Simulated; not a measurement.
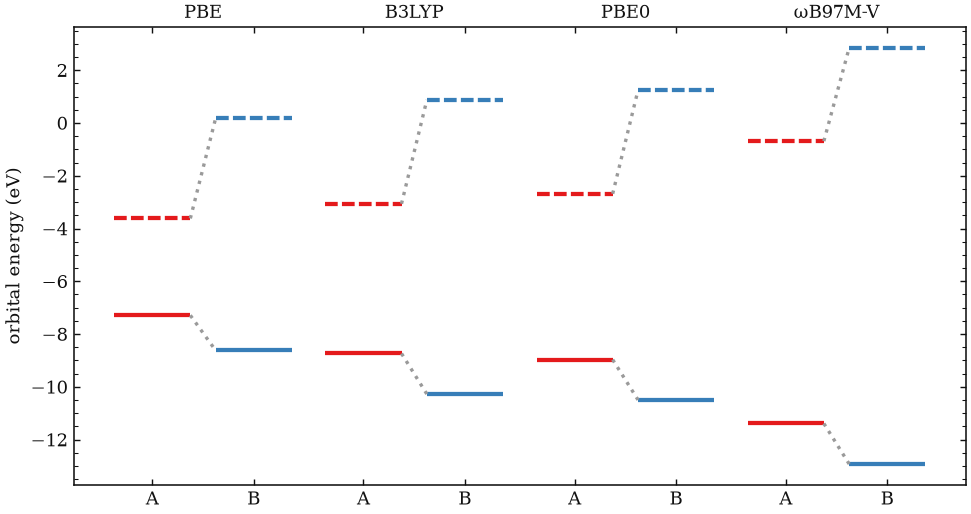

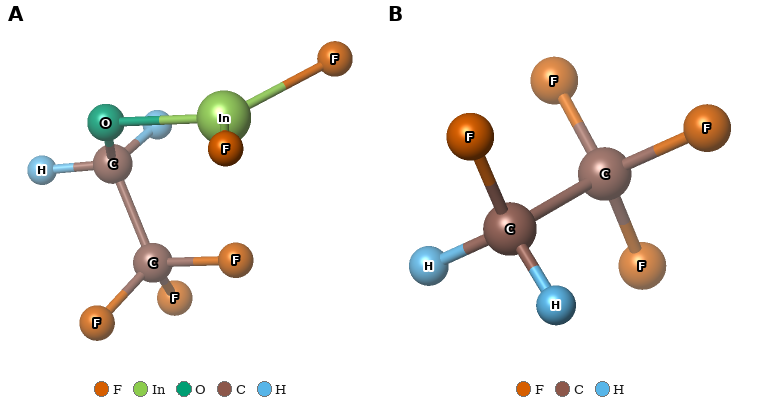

One change: A, C₂H₂F₅InO (SMILES [F][In]([F])[O]CC(F)(F)F), becomes B, C₂H₂F₄ (SMILES FCC(F)(F)F). InOF₂ (bound through O) on C is replaced by F. HOMO (solid) and LUMO (dashed) computed in def2-TZVPP at PBE0-D4/def2-TZVP geometries, both minima by their frequencies, gas phase. Empty levels above zero depend strongly on the basis.

What does the change do to HOMO and LUMO?

PBE: the HOMO falls by 1.33 eV, the LUMO rises by 3.80 eV, and the separation goes from 3.67 to 8.81 eV. B3LYP: the HOMO falls by 1.54 eV, the LUMO rises by 3.93 eV, and the separation goes from 5.67 to 11.15 eV. PBE0: the HOMO falls by 1.53 eV, the LUMO rises by 3.92 eV, and the separation goes from 6.29 to 11.74 eV. ωB97M-V: the HOMO falls by 1.54 eV, the LUMO rises by 3.54 eV, and the separation goes from 10.70 to 15.78 eV.

Do the functionals agree on the effect?

They agree on the direction for both levels; the HOMO shift lies between −1.54 and −1.33 eV and the LUMO shift between 3.54 and 3.93 eV, while the separations themselves differ by up to 7.0 eV between functionals.

Caveats: core potentials past krypton; spin-orbit coupling is left out, and with In it can shift these values; one conformer of each flexible molecule.
